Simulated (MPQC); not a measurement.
# SiH3O− (SMILES [O-][SiH3]) at 6 levels

Aim: a comparison of 6 runs (HF/STO-3G, HF/3-21G, HF/def2-SVP, B3LYP/cc-pVDZ, PBE0/def2-SVP, PBE0/aug-cc-pVDZ) of SiH3O−. 

Program for the calculation: MPQC 2.3.1.

**1. The system as given**

SiH3O−: 5 atoms, total charge -1, spin state singlet. As SMILES, `[O-][SiH3]`. The coordinates come from a GFN2-xTB relaxation.

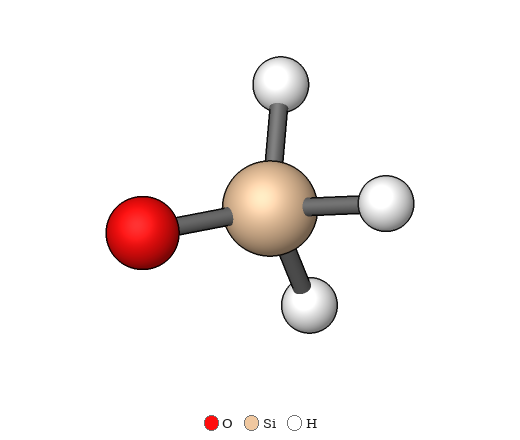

The structure, seen from a chosen angle (oxygen red, silicon light orange, hydrogen white).

**2. Energy and forces at HF/STO-3G (run 1)**

input.in

```
% emacs should use -*- KeyVal -*- mode
molecule<Molecule>: (
  symmetry = c1
  unit = bohr
  { atoms geometry } = {
    O  [ -2.72908578   0.51285277   1.32299726 ]
    Si [ -0.15628035   0.02947973   0.07521110 ]
    H  [ -0.19736300  -0.46755604  -2.74501617 ]
    H  [ 1.31870758  -2.21969120   1.06093004 ]
    H  [ 1.76402154   2.14491474   0.28587777 ]
  }
)
basis<GaussianBasisSet>: (
  name = "STO-3G"
  molecule = $:molecule
  basisdir = "."
  puream = yes
)
mpqc: (
  checkpoint = no
  savestate = no
  restart = no
  do_energy = yes
  do_gradient = yes
  optimize = no
  mole<CLHF>: (
    molecule = $:molecule
    basis = $:basis
    total_charge = -1
    memory = 1000000000
    print_evals = yes
    print_npa = yes
    maxiter = 120
    value_accuracy = 1e-08
    guess_wavefunction<CLHF>: (
      molecule = $:molecule
      total_charge = -1
      memory = 1000000000
      value_accuracy = 1e-3
      basis<GaussianBasisSet>: (
        name = "3-21G"
        molecule = $:molecule
      )
    )
  )
)
```

The basis set STO-3G is read from a file made from the Basis Set Exchange's data (not shown).

On the command line:

```bash
$ mpqc input.in > input.out
```

Output:

```text
MPQC: Massively Parallel Quantum Chemistry
[...]
      CLSCF::init: total charge = -1
[...]
      nbasis = 28
[...]
      iter     1 energy = -361.4601741918 delta = 2.76938e-01
[...]
  LUMO is    14   A =   0.809237
  total scf energy = -360.9309296383
[...]
Value of the MolecularEnergy: -360.9309296383
  Gradient of the MolecularEnergy:
      1    0.0544025942
      2   -0.0102419254
      3   -0.0263614724
      4   -0.0617136166
      5    0.0115847587
      6    0.0296929425
      7   -0.0092424763
      8   -0.0033353173
      9   -0.0239630345
     10    0.0060206371
     11   -0.0209224381
     12    0.0142011463
[...]
      symmetry = c1
[...]
```

Wall time 0.16 s (1 thread of Arm Neoverse V1, shared host).

**3. Energy and forces at HF/3-21G (run 2)**

mol.in

```
% emacs should use -*- KeyVal -*- mode
molecule<Molecule>: (
   symmetry = c1
   unit = angstrom
   { atoms geometry } = {
      O  [ -1.444170 0.271390 0.700100 ]
      Si [ -0.082700 0.015600 0.039800 ]
      H  [ -0.104440 -0.247420 -1.452600 ]
      H  [ 0.697830 -1.174610 0.561420 ]
      H  [ 0.933480 1.135040 0.151280 ]
   }
)
basis<GaussianBasisSet>: (
   name = "3-21G"
   molecule = $:molecule
   basisdir = "."
   puream = yes
)
mpqc: (
   checkpoint = no
   savestate = no
   restart = no
   do_energy = yes
   do_gradient = yes
   optimize = no
   mole<CLHF>: (
      molecule = $:molecule
      basis = $:basis
      total_charge = -1
      memory = 1000000000
      print_evals = yes
      print_npa = yes
      maxiter = 120
      value_accuracy = 1e-08
      guess_wavefunction<CLHF>: (
         molecule = $:molecule
         total_charge = -1
         memory = 1000000000
         value_accuracy = 1e-3
         basis<GaussianBasisSet>: (
            name = "STO-3G"
            molecule = $:molecule
         )
      )
   )
)
```

The basis set 3-21G is read from a file made from the Basis Set Exchange's data (not shown).

On the command line:

```bash
$ mpqc mol.in > mol.out
```

Output:

```text
MPQC: Massively Parallel Quantum Chemistry
[...]
      CLSCF::init: total charge = -1
[...]
      nbasis = 17
[...]
      iter     1 energy = -360.1992639944 delta = 5.47575e-01
[...]
  LUMO is    14   A =   0.419509
  total scf energy = -363.5513206782
[...]
Value of the MolecularEnergy: -363.5513206782
  Gradient of the MolecularEnergy:
      1    0.0693290244
      2   -0.0130521350
      3   -0.0335962244
      4   -0.0458605429
      5    0.0086147616
      6    0.0220675606
      7   -0.0056523841
      8    0.0020148600
      9    0.0081872892
     10   -0.0085094718
     11    0.0053375174
     12    0.0009350248
[...]
      symmetry = c1
[...]
```

Run time: 0.34 s. Hardware: 1 thread of Arm Neoverse V1, shared host.

**4. Energy and forces at HF/def2-SVP (run 3)**

run.in

```
molecule<Molecule>: (
    symmetry = c1
    unit = angstrom
    { atoms geometry } = {
        O  [ -1.444170       0.271390       0.700100 ]
        Si [ -0.082700       0.015600       0.039800 ]
        H  [ -0.104440      -0.247420      -1.452600 ]
        H  [ 0.697830      -1.174610       0.561420 ]
        H  [ 0.933480       1.135040       0.151280 ]
    }
)
basis<GaussianBasisSet>: (
    name = "def2-SVP"
    molecule = $:molecule
    basisdir = "."
    puream = yes
)
mpqc: (
    checkpoint = no
    savestate = no
    restart = no
    do_energy = yes
    do_gradient = yes
    optimize = no
    mole<CLHF>: (
        molecule = $:molecule
        basis = $:basis
        total_charge = -1
        memory = 1000000000
        print_evals = yes
        print_npa = yes
        maxiter = 120
        value_accuracy = 1e-08
        guess_wavefunction<CLHF>: (
            molecule = $:molecule
            total_charge = -1
            memory = 1000000000
            value_accuracy = 1e-3
            basis<GaussianBasisSet>: (
                name = "STO-3G"
                molecule = $:molecule
            )
        )
    )
)
```

The basis set def2-SVP is read from a file made from the Basis Set Exchange's data (not shown).

On the command line:

```bash
$ mpqc run.in > run.out
```

Output:

```text
MPQC: Massively Parallel Quantum Chemistry
[...]
      CLSCF::init: total charge = -1
[...]
      nbasis = 17
[...]
      iter     1 energy = -360.1992639944 delta = 5.47575e-01
[...]
  LUMO is    14   A =   0.401699
  total scf energy = -365.3957750144
[...]
Value of the MolecularEnergy: -365.3957750144
  Gradient of the MolecularEnergy:
      1    0.0160419485
      2   -0.0030382432
      3   -0.0077529810
      4   -0.0025311927
      5    0.0004736102
      6    0.0010473421
      7   -0.0033368855
      8    0.0011413345
      9    0.0046053007
     10   -0.0048799306
     11    0.0029495436
     12    0.0006485251
[...]
      symmetry = c1
[...]
```

Wall time 1.8 s (1 thread of Arm Neoverse V1, shared host).

Runs 4 to 5 aren't shown in full; the table further down has their settings and results.

**5. Energy and forces at PBE0/aug-cc-pVDZ (run 6)**

run.in

```
molecule<Molecule>: (
    symmetry = c1
    unit = bohr
    { atoms geometry } = {
        O  [ -2.72908578   0.51285277   1.32299726 ]
        Si [ -0.15628035   0.02947973   0.07521110 ]
        H  [ -0.19736300  -0.46755604  -2.74501617 ]
        H  [ 1.31870758  -2.21969120   1.06093004 ]
        H  [ 1.76402154   2.14491474   0.28587777 ]
    }
)
basis<GaussianBasisSet>: (
    name = "aug-cc-pVDZ"
    molecule = $:molecule
    basisdir = "."
    puream = yes
)
mpqc: (
    checkpoint = no
    savestate = no
    restart = no
    do_energy = yes
    do_gradient = yes
    optimize = no
    mole<CLKS>: (
        molecule = $:molecule
        basis = $:basis
        total_charge = -1
        memory = 1000000000
        print_evals = yes
        print_npa = yes
        maxiter = 120
        value_accuracy = 1e-08
        functional<SumDenFunctional>: (
            a0 = 0.25
            coefs = [ 0.75 1 ]
            funcs: [ <PBEXFunctional>: () <PBECFunctional>: () ]
        )
        integrator<RadialAngularIntegrator>: ( grid = xfine )
        guess_wavefunction<CLHF>: (
            molecule = $:molecule
            total_charge = -1
            memory = 1000000000
            value_accuracy = 1e-3
            basis<GaussianBasisSet>: (
                name = "STO-2G"
                molecule = $:molecule
            )
        )
    )
)
```

The basis set aug-cc-pVDZ is read from a file made from the Basis Set Exchange's data (not shown).

On the command line:

```bash
$ mpqc -o run.out run.in
```

Output:

```text
MPQC: Massively Parallel Quantum Chemistry
[...]
      CLSCF::init: total charge = -1
[...]
      nbasis = 17
[...]
      iter     1 energy = -350.0001797533 delta = 5.42909e-01
[...]
  Integrated electron density error = -0.000629445970
  iter     1 energy = -365.8186074165 delta = 1.46675e-01
  Integrated electron density error = -0.000065453672
  iter     2 energy = -366.1458530911 delta = 8.88628e-02
[...]
  Integrated electron density error = -0.000000301209
  iter    12 energy = -366.3579474864 delta = 9.29332e-07
  Integrated electron density error = -0.000000301209
  iter    13 energy = -366.3579474864 delta = 1.20499e-06
  Integrated electron density error = -0.000000301194
  iter    14 energy = -366.3579474864 delta = 1.43182e-07
[...]
  LUMO is    14   A =   0.128629
  total scf energy = -366.3579474864
[...]
  Integrated electron density error = -0.000000288555
  Total Gradient:
[...]
Value of the MolecularEnergy: -366.3579474864
  Gradient of the MolecularEnergy:
      1    0.0606224504
      2   -0.0114120680
      3   -0.0293743883
      4   -0.0451155323
      5    0.0084686351
      6    0.0217172402
      7   -0.0017937962
      8    0.0018155290
      9    0.0092635596
     10   -0.0062227583
     11    0.0069526982
     12   -0.0019419369
[...]
        symmetry = c1
[...]
```

Wall time 61 s (1 thread of Arm Neoverse V1, shared host); peak memory 0.55 GiB.

**6. The series**

```csv
run,level,starting guess,integration grid,energy (Eh),HOMO energy (eV),LUMO energy (eV),HOMO–LUMO gap (eV),wall time
1,HF/STO-3G,3-21G,–,-360.930930,2.51,22.02,19.51,0.16 s
2,HF/3-21G,STO-3G,–,-363.551321,-3.50,11.42,14.92,0.34 s
3,HF/def2-SVP,STO-3G,–,-365.395775,-4.30,10.93,15.23,1.8 s
4,B3LYP/cc-pVDZ,STO-3G,xfine,-366.561687,-0.16,7.26,7.43,20 s
5,PBE0/def2-SVP,STO-3G,xfine,-366.185909,-0.52,7.63,8.16,15 s
6,PBE0/aug-cc-pVDZ,STO-2G,xfine,-366.357947,-1.22,3.50,4.72,61 s
```

**7. Summary of results**

| quantity | value |
| --- | --- |
| run 6: total energy | -366.35795 Eh |
| run 6: HOMO energy | -1.22 eV |
| run 6: LUMO energy | 3.50 eV |
| run 6: HOMO–LUMO gap (to an unbound level, set by the basis) | 4.72 eV |
| run 6: largest force on an atom | 3.513 eV/Å |

**Reading.** The HOMO–LUMO gap runs from 4.72 eV (PBE0/aug-cc-pVDZ) to 19.51 eV (HF/STO-3G). The two ends differ in method and basis. The empty levels of an anion lie above zero and hang on the basis. Totals of different functionals can't be ranked against each other. In run 1 the HOMO lies above zero, so the outermost electron may be held by the basis alone. In run 1 the basis is minimal, so the values are rough. All runs together took 99 s, the longest 61 s.
